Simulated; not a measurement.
## TaSi3: geometry relaxation (part 1 of 2)

System: TaSi3 (P1, 8 atoms in the cell).
Method: DFT PBE, scalar-relativistic, plane waves, PAW.

The structure was made by swapping elements on the sites of another compound; it need not be a known phase. The run did not end well. It belongs to a series of runs on one base structure; here: BiF3 (D0_3) type (Fm-3m, No. 225); cell x2, atoms moved at random (sigma 0.1 Å) and cell strained at random (1.5 %), then relaxed without symmetry. Figures and captions count atoms from 1; the log counts them from 0 in places.

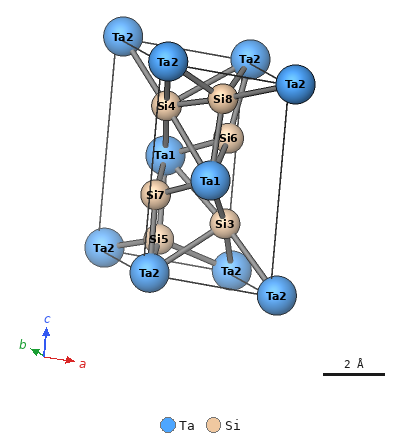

The starting structure (ball-and-stick view of the cell of the calculation, set on other vectors, seen slightly off an axis; atoms are numbered from 1 in the order of the input).

## Outcome

| quantity | value |
| --- | --- |
| outcome | stopped at the time limit |
| space group (tolerance 0.01 Å) | P1 (1) |
| final cell | a = 4.518 Å, b = 4.917 Å, c = 8.451 Å, α = 68.17°, β = 60.39°, γ = 46.69° |
| hardware | 1 thread of Arm Neoverse V1, 24 GiB of memory available, shared host |
| wall time | 5 min |
| peak memory | 0.59 GiB |

The run was cut off by its time limit, so the output is incomplete.

## Input
```yaml
crystal:
  lattice:
    - [-0.0640948279, -3.147481081, -3.0970092526]
    - [-3.1298776314, -0.1222811339, -3.0388229466]
    - [3.3352925831, 3.1783371146, -6.160779711]
  atoms:
    - { symbol: Ta, position: [0.5394398005, 0.4603603634, 0.4901886098] }
    - { symbol: Ta, position: [0.9396312873, 0.0375375713, 0.007583241] }
    - { symbol: Si, position: [0.2189449313, 0.2914385349, 0.261973042] }
    - { symbol: Si, position: [0.7538915562, 0.762489018, 0.7634674439] }
    - { symbol: Si, position: [0.6342735344, 0.6414587165, 0.115639325] }
    - { symbol: Si, position: [0.1499511183, 0.0881566616, 0.6424432363] }
    - { symbol: Si, position: [0.8641666215, 0.889599924, 0.3584765127] }
    - { symbol: Si, position: [0.3997011505, 0.3289592102, 0.8602285892] }
basis:
  ecutwfc: 420
kpoints:
  mp_grid: { grid: [6, 6, 6] }
hamiltonian:
  xc: pbe
scf:
  occupations: { method: gaussian, width: 0.1 }
output:
  forces: true
  stress: true
  eigenvalues: true
relax:
  adjacent_minimum: "off"
  f_tol: 0.015
  max_steps: 120
  cell: { stress_tol: 0.15 }
```

Run as:
```bash
dft run input.yaml --threads 1 --pin off --max-ram 2560MiB --backend cpu --events-out ev --progress --plain --runs-dir out
```

## Log
```
Engine: dft, aarch64-unknown-linux-gnu
Pseudopotentials: kind: paw
Pseudopotential: Ta, paw, valence charge 13, recommended cutoff 420 eV (normal), Ta.paw
Pseudopotential: Si, paw, valence charge 4, recommended cutoff 420 eV (normal), Si.paw
Functional definition: PBE
  parameter kappa = 0.804
  parameter beta = 0.06672455060314922
  exchange = pbe_x(kappa = kappa, mu = beta*pi^2/3)
  correlation = pbe_c(beta = beta)
Crystal: 8 atoms, lattice volume = 121.470 Å³
Basis set: ecut = 420 eV, 2377 PW (Γ), exchange–correlation on 60×60×108 points (8 copies of the dense FFT grid, shifted against one another)
Bands: 33, of which v1, the nominal top of the filled ones, is band 25 counted from 1 (24 counted from 0)
Symmetry: 1 space group operations
Space group: P1 (ITA 1), of the structure as read, at distance tolerance 5.0e-5 Å
k-points: 112 of 216 (time reversal used)
Non-local potential: Ta, projectors of the file, l = 0: 3, l = 1: 2, l = 2: 2, l = 3: 1
Non-local potential: Si, projectors of the file, l = 0: 2, l = 1: 2, l = 2: 2
PAW form: soft (Blöchl's): semilocal exchange-correlation on the pseudo side does not see the compensation charge
PAW one-centre angular grid: Ta, 590 points (default); XC on 64 Gauss nodes
PAW one-centre angular grid: Si, 110 points (default); XC on 64 Gauss nodes
Initial density: superposition of atomic densities (neutral atoms: chi_scale 0, normalization atom), corrected by the library's trained network
Initial wavefunctions: pseudopotential atomic-orbital guess
Functional: x = pbe(κ = 0.804, μ = 0.2195149727645171), c = pbe(β = 0.06672455060314922)
SCF iter   1: F=—  HF=-23675.537503 eV  |F-HF|=—  |Δ(HF+E_count)|=         —  Δρ=4.96e-3  dr2=4.62e-2  ethr=1.77e-3  ⟨swp⟩=6.2  Hψ=18023  notcnv=0  defer=2
preconditioner: auto → Kerker (q_TF=auto, 2.353 Å⁻¹)  [metal: Δε(μ)=0.007 eV  Ē_g=6.558 eV  σ=0.100 eV  W_gap=0.04  n_scr=28 (ndim 8)  ℏωp=19.6 eV  f_vac=0.000  D(μ)=5.71/eV (n_scr^D=46)]
SCF iter   2: F=—  HF=-23675.535110 eV  |F-HF|=—  |Δ(HF+E_count)|=   2.39e-3  Δρ=2.83e-3  dr2=1.55e-2  ethr=9.25e-5  ⟨swp⟩=1.0  Hψ=4592  notcnv=0  defer=2
SCF iter   3: F=—  HF=-23675.534061 eV  |F-HF|=—  |Δ(HF+E_count)|=   1.05e-3  Δρ=3.38e-4  dr2=2.30e-4  ethr=3.10e-5  ⟨swp⟩=2.6  Hψ=5004  notcnv=0  defer=2
SCF iter   4: F=—  HF=-23675.534051 eV  |F-HF|=—  |Δ(HF+E_count)|=   9.33e-6  Δρ=1.22e-4  dr2=1.59e-5  ethr=4.60e-7  ⟨swp⟩=2.2  Hψ=4797  notcnv=0  defer=2
SCF iter   5: F=—  HF=-23675.534048 eV  |F-HF|=—  |Δ(HF+E_count)|=   3.65e-6  Δρ=1.86e-5  dr2=3.71e-7  ethr=3.17e-8  ⟨swp⟩=2.4  Hψ=5498  notcnv=0  defer=2
SCF iter   6: F=-23675.534048 eV  HF=-23675.534048 eV  |F-HF|=8.27e-9  |Δ(HF+E_count)|=   1.60e-9  Δρ=2.92e-6  dr2=1.42e-8  ethr=2.00e-10  ⟨swp⟩=9.2  Hψ=16069  notcnv=0
SCF 1 converged in 6 iterations: F = -23675.534048 eV  dr2 = 1.42e-8
  greatest PAW one-centre occupation: 1.000 electrons in one spin orbital (limit 2), on the Ta atom at site 1 (counted from 0), in its partial waves of l = 0
relax step   1: F+E_penalty+E_count = -23675.53404771 eV  Δ(F+E_penalty+E_count) = +0.000e0 eV  max|allowed force component| = 1.436e0 eV/Å  Δτ_max = 0.0000 Å  P = +4.585 GPa  Ω = 121.470 Å³  (6 SCF iters, dr2 threshold 1.00e-7 eV, accepted)
Crystal: 8 atoms, lattice volume = 124.125 Å³
Basis set: ecut = 420 eV, 2441 PW (Γ), exchange–correlation on 60×60×108 points (8 copies of the dense FFT grid, shifted against one another)
Initial density: handed on by an earlier stage of this run
Initial wavefunctions: those handed on with the density
iter 1 solved again at ethr=9.25e-4 eV; its pass at ethr=3.10e-3 eV (dr2=4.63e-1 eV) is discarded
SCF iter   1: F=—  HF=-23676.403656 eV  |F-HF|=—  |Δ(HF+E_count)|=         —  Δρ=1.48e-2  dr2=4.62e-1  ethr=9.25e-4  ⟨swp⟩=1.0  Hψ=23568  notcnv=0
preconditioner: auto → Kerker (q_TF=auto, 2.345 Å⁻¹)  [metal: Δε(μ)=0.003 eV  Ē_g=6.532 eV  σ=0.100 eV  W_gap=0.02  n_scr=28 (ndim 8)  ℏωp=19.4 eV  f_vac=0.000  D(μ)=5.24/eV (n_scr^D=38)]
SCF iter   2: F=—  HF=-23676.337485 eV  |F-HF|=—  |Δ(HF+E_count)|=   6.62e-2  Δρ=8.43e-3  dr2=1.34e-1  ethr=9.24e-4  ⟨swp⟩=1.0  Hψ=3696  notcnv=0
SCF iter   3: F=—  HF=-23676.308758 eV  |F-HF|=—  |Δ(HF+E_count)|=   2.87e-2  Δρ=8.99e-4  dr2=9.38e-4  ethr=2.69e-4  ⟨swp⟩=2.6  Hψ=5300  notcnv=0
SCF iter   4: F=—  HF=-23676.308751 eV  |F-HF|=—  |Δ(HF+E_count)|=   6.23e-6  Δρ=1.44e-4  dr2=2.32e-5  ethr=1.88e-6  ⟨swp⟩=2.6  Hψ=6381  notcnv=0
SCF iter   5: F=—  HF=-23676.308746 eV  |F-HF|=—  |Δ(HF+E_count)|=   5.39e-6  Δρ=1.95e-5  dr2=4.02e-7  ethr=4.63e-8  ⟨swp⟩=2.1  Hψ=6246  notcnv=0
SCF iter   6: F=-23676.308746 eV  HF=-23676.308746 eV  |F-HF|=6.02e-9  |Δ(HF+E_count)|=   1.95e-8  Δρ=4.18e-6  dr2=2.26e-8  ethr=8.03e-10  ⟨swp⟩=4.7  Hψ=17079  notcnv=0
SCF 2 converged in 6 iterations: F = -23676.308746 eV  dr2 = 2.26e-8
  greatest PAW one-centre occupation: 0.999 electrons in one spin orbital (limit 2), on the Ta atom at site 1 (counted from 0), in its partial waves of l = 0
relax step   2: F+E_penalty+E_count = -23676.30874590 eV  Δ(F+E_penalty+E_count) = -7.747e-1 eV  max|allowed force component| = 8.121e-1 eV/Å  Δτ_max = 0.1674 Å  P = -0.502 GPa  Ω = 124.125 Å³  energy of the carried Pulay correction = -6.409e-4 eV  (6 SCF iters, dr2 threshold 8.00e-7 eV, accepted)
Crystal: 8 atoms, lattice volume = 124.033 Å³
Basis set: ecut = 420 eV, 2417 PW (Γ), exchange–correlation on 60×60×108 points (8 copies of the dense FFT grid, shifted against one another)
iter 1 solved again at ethr=3.97e-4 eV; its pass at ethr=3.10e-3 eV (dr2=1.99e-1 eV) is discarded
SCF iter   1: F=—  HF=-23676.787840 eV  |F-HF|=—  |Δ(HF+E_count)|=         —  Δρ=1.07e-2  dr2=1.99e-1  ethr=3.97e-4  ⟨swp⟩=1.0  Hψ=23352  notcnv=0
preconditioner: auto → Kerker (q_TF=auto, 2.345 Å⁻¹)  [metal: Δε(μ)=0.001 eV  Ē_g=6.583 eV  σ=0.100 eV  W_gap=0.01  n_scr=28 (ndim 8)  ℏωp=19.4 eV  f_vac=0.000  D(μ)=4.77/eV (n_scr^D=34)]
SCF iter   2: F=—  HF=-23676.759154 eV  |F-HF|=—  |Δ(HF+E_count)|=   2.87e-2  Δρ=6.26e-3  dr2=6.55e-2  ethr=3.97e-4  ⟨swp⟩=1.0  Hψ=3696  notcnv=0
SCF iter   3: F=—  HF=-23676.745097 eV  |F-HF|=—  |Δ(HF+E_count)|=   1.41e-2  Δρ=5.54e-4  dr2=3.30e-4  ethr=1.31e-4  ⟨swp⟩=2.4  Hψ=5217  notcnv=0
SCF iter   4: F=—  HF=-23676.745120 eV  |F-HF|=—  |Δ(HF+E_count)|=   2.33e-5  Δρ=1.00e-4  dr2=1.06e-5  ethr=6.61e-7  ⟨swp⟩=2.4  Hψ=6139  notcnv=0
iter 5 did not close the SCF: its close was put off for the readings that it lacked (scf_convergence_deferred on its scf_iter line)
SCF iter   5: F=-23676.745120 eV  HF=-23676.745120 eV  |F-HF|=5.01e-8  |Δ(HF+E_count)|=   5.48e-7  Δρ=1.27e-5  dr2=1.91e-7  ethr=2.12e-8  ⟨swp⟩=2.2  Hψ=5969  notcnv=0
SCF iter   6: F=-23676.745120 eV  HF=-23676.745120 eV  |F-HF|=2.48e-9  |Δ(HF+E_count)|=   1.41e-8  Δρ=2.61e-6  dr2=8.91e-9  ethr=3.82e-10  ⟨swp⟩=4.0  Hψ=16752  notcnv=0
SCF 3 converged in 6 iterations: F = -23676.745120 eV  dr2 = 8.91e-9
relax step   3: F+E_penalty+E_count = -23676.74511956 eV  Δ(F+E_penalty+E_count) = -4.364e-1 eV  max|allowed force component| = 6.602e-1 eV/Å  Δτ_max = 0.1025 Å  P = -0.678 GPa  Ω = 124.033 Å³  energy of the carried Pulay correction = -6.191e-4 eV  (6 SCF iters, dr2 threshold 8.00e-7 eV, accepted)
Crystal: 8 atoms, lattice volume = 122.480 Å³
Basis set: ecut = 420 eV, 2401 PW (Γ), exchange–correlation on 60×60×108 points (8 copies of the dense FFT grid, shifted against one another)
iter 1 solved again at ethr=3.54e-4 eV; its pass at ethr=3.10e-3 eV (dr2=1.77e-1 eV) is discarded
SCF iter   1: F=—  HF=-23677.255573 eV  |F-HF|=—  |Δ(HF+E_count)|=         —  Δρ=9.10e-3  dr2=1.79e-1  ethr=3.54e-4  ⟨swp⟩=1.0  Hψ=23357  notcnv=0
preconditioner: auto → Kerker (q_TF=auto, 2.350 Å⁻¹)  [metal: Δε(μ)=0.002 eV  Ē_g=6.661 eV  σ=0.100 eV  W_gap=0.01  n_scr=28 (ndim 8)  ℏωp=19.6 eV  f_vac=0.000  D(μ)=4.93/eV (n_scr^D=36)]
SCF iter   2: F=—  HF=-23677.229649 eV  |F-HF|=—  |Δ(HF+E_count)|=   2.59e-2  Δρ=5.33e-3  dr2=6.07e-2  ethr=3.54e-4  ⟨swp⟩=1.0  Hψ=3696  notcnv=0
SCF iter   3: F=—  HF=-23677.216763 eV  |F-HF|=—  |Δ(HF+E_count)|=   1.29e-2  Δρ=5.44e-4  dr2=2.72e-4  ethr=1.21e-4  ⟨swp⟩=2.4  Hψ=5106  notcnv=0
SCF iter   4: F=—  HF=-23677.216798 eV  |F-HF|=—  |Δ(HF+E_count)|=   3.46e-5  Δρ=8.90e-5  dr2=7.76e-6  ethr=5.44e-7  ⟨swp⟩=2.4  Hψ=6398  notcnv=0
iter 5 did not close the SCF: its close was put off for the readings that it lacked (scf_convergence_deferred on its scf_iter line)
SCF iter   5: F=-23677.216797 eV  HF=-23677.216797 eV  |F-HF|=5.44e-8  |Δ(HF+E_count)|=   2.33e-7  Δρ=1.19e-5  dr2=1.84e-7  ethr=1.55e-8  ⟨swp⟩=1.7  Hψ=4926  notcnv=0
SCF iter   6: F=-23677.216797 eV  HF=-23677.216797 eV  |F-HF|=2.92e-9  |Δ(HF+E_count)|=   7.88e-9  Δρ=2.40e-6  dr2=8.45e-9  ethr=3.68e-10  ⟨swp⟩=4.2  Hψ=15854  notcnv=0
SCF 4 converged in 6 iterations: F = -23677.216797 eV  dr2 = 8.45e-9
relax step   4: F+E_penalty+E_count = -23677.21679748 eV  Δ(F+E_penalty+E_count) = -4.717e-1 eV  max|allowed force component| = 8.423e-1 eV/Å  Δτ_max = 0.0719 Å  P = +0.507 GPa  Ω = 122.480 Å³  energy of the carried Pulay correction = -2.455e-4 eV  (6 SCF iters, dr2 threshold 8.00e-7 eV, accepted)
Crystal: 8 atoms, lattice volume = 120.015 Å³
Basis set: ecut = 420 eV, 2347 PW (Γ), exchange–correlation on 60×60×108 points (8 copies of the dense FFT grid, shifted against one another)
iter 1 solved again at ethr=3.90e-4 eV; its pass at ethr=3.10e-3 eV (dr2=1.95e-1 eV) is discarded
SCF iter   1: F=—  HF=-23677.858226 eV  |F-HF|=—  |Δ(HF+E_count)|=         —  Δρ=1.16e-2  dr2=1.97e-1  ethr=3.90e-4  ⟨swp⟩=1.0  Hψ=23513  notcnv=0
preconditioner: auto → Kerker (q_TF=auto, 2.358 Å⁻¹)  [metal: Δε(μ)=0.013 eV  Ē_g=6.816 eV  σ=0.100 eV  W_gap=0.07  n_scr=24 (ndim 8)  ℏωp=19.8 eV  f_vac=0.000  D(μ)=4.20/eV (n_scr^D=32)]
SCF iter   2: F=—  HF=-23677.822059 eV  |F-HF|=—  |Δ(HF+E_count)|=   3.62e-2  Δρ=6.74e-3  dr2=6.68e-2  ethr=3.90e-4  ⟨swp⟩=1.0  Hψ=3696  notcnv=0
SCF iter   3: F=—  HF=-23677.804524 eV  |F-HF|=—  |Δ(HF+E_count)|=   1.75e-2  Δρ=6.29e-4  dr2=3.35e-4  ethr=1.34e-4  ⟨swp⟩=2.2  Hψ=5156  notcnv=0
SCF iter   4: F=—  HF=-23677.804572 eV  |F-HF|=—  |Δ(HF+E_count)|=   4.80e-5  Δρ=1.08e-4  dr2=1.11e-5  ethr=6.70e-7  ⟨swp⟩=2.7  Hψ=6588  notcnv=0
iter 5 did not close the SCF: its close was put off for the readings that it lacked (scf_convergence_deferred on its scf_iter line)
SCF iter   5: F=-23677.804571 eV  HF=-23677.804571 eV  |F-HF|=6.70e-8  |Δ(HF+E_count)|=   2.06e-7  Δρ=1.40e-5  dr2=2.30e-7  ethr=2.23e-8  ⟨swp⟩=2.0  Hψ=5806  notcnv=0
SCF iter   6: F=-23677.804571 eV  HF=-23677.804571 eV  |F-HF|=2.03e-9  |Δ(HF+E_count)|=   1.19e-8  Δρ=2.77e-6  dr2=8.93e-9  ethr=4.61e-10  ⟨swp⟩=4.0  Hψ=16518  notcnv=0
SCF 5 converged in 6 iterations: F = -23677.804571 eV  dr2 = 8.93e-9
relax step   5: F+E_penalty+E_count = -23677.80457145 eV  Δ(F+E_penalty+E_count) = -5.878e-1 eV  max|allowed force component| = 1.543e0 eV/Å  Δτ_max = 0.0916 Å  P = +3.355 GPa  Ω = 120.015 Å³  energy of the carried Pulay correction = +3.573e-4 eV  (6 SCF iters, dr2 threshold 8.00e-7 eV, accepted)
Crystal: 8 atoms, lattice volume = 118.597 Å³
Basis set: ecut = 420 eV, 2325 PW (Γ), exchange–correlation on 60×60×108 points (8 copies of the dense FFT grid, shifted against one another)
iter 1 solved again at ethr=5.05e-4 eV; its pass at ethr=3.10e-3 eV (dr2=2.52e-1 eV) is discarded
SCF iter   1: F=—  HF=-23678.511158 eV  |F-HF|=—  |Δ(HF+E_count)|=         —  Δρ=1.13e-2  dr2=2.54e-1  ethr=5.05e-4  ⟨swp⟩=1.0  Hψ=23456  notcnv=0
preconditioner: auto → Kerker (q_TF=auto, 2.363 Å⁻¹)  [metal: Δε(μ)=0.007 eV  Ē_g=6.941 eV  σ=0.100 eV  W_gap=0.04  n_scr=26 (ndim 8)  ℏωp=19.9 eV  f_vac=0.000  D(μ)=3.22/eV (n_scr^D=22)]
SCF iter   2: F=—  HF=-23678.479083 eV  |F-HF|=—  |Δ(HF+E_count)|=   3.21e-2  Δρ=6.28e-3  dr2=7.27e-2  ethr=5.05e-4  ⟨swp⟩=1.0  Hψ=3696  notcnv=0
SCF iter   3: F=—  HF=-23678.467448 eV  |F-HF|=—  |Δ(HF+E_count)|=   1.16e-2  Δρ=1.04e-3  dr2=1.93e-3  ethr=1.45e-4  ⟨swp⟩=2.4  Hψ=4841  notcnv=0
SCF iter   4: F=—  HF=-23678.467223 eV  |F-HF|=—  |Δ(HF+E_count)|=   2.25e-4  Δρ=2.88e-4  dr2=1.04e-4  ethr=3.85e-6  ⟨swp⟩=2.2  Hψ=5262  notcnv=0
SCF iter   5: F=—  HF=-23678.467234 eV  |F-HF|=—  |Δ(HF+E_count)|=   1.10e-5  Δρ=9.69e-5  dr2=3.29e-5  ethr=2.08e-7  ⟨swp⟩=2.2  Hψ=5689  notcnv=0
SCF iter   6: F=-23678.467230 eV  HF=-23678.467230 eV  |F-HF|=2.25e-7  |Δ(HF+E_count)|=   3.53e-6  Δρ=1.87e-5  dr2=4.76e-7  ethr=1.60e-9  ⟨swp⟩=6.7  Hψ=18924  notcnv=0
SCF 6 converged in 6 iterations: F = -23678.467230 eV  dr2 = 4.76e-7
relax step   6: F+E_penalty+E_count = -23678.46723011 eV  Δ(F+E_penalty+E_count) = -6.627e-1 eV  max|allowed force component| = 1.154e0 eV/Å  Δτ_max = 0.1251 Å  P = +3.238 GPa  Ω = 118.597 Å³  energy of the carried Pulay correction = +7.097e-4 eV  (6 SCF iters, dr2 threshold 8.00e-7 eV, accepted)
```
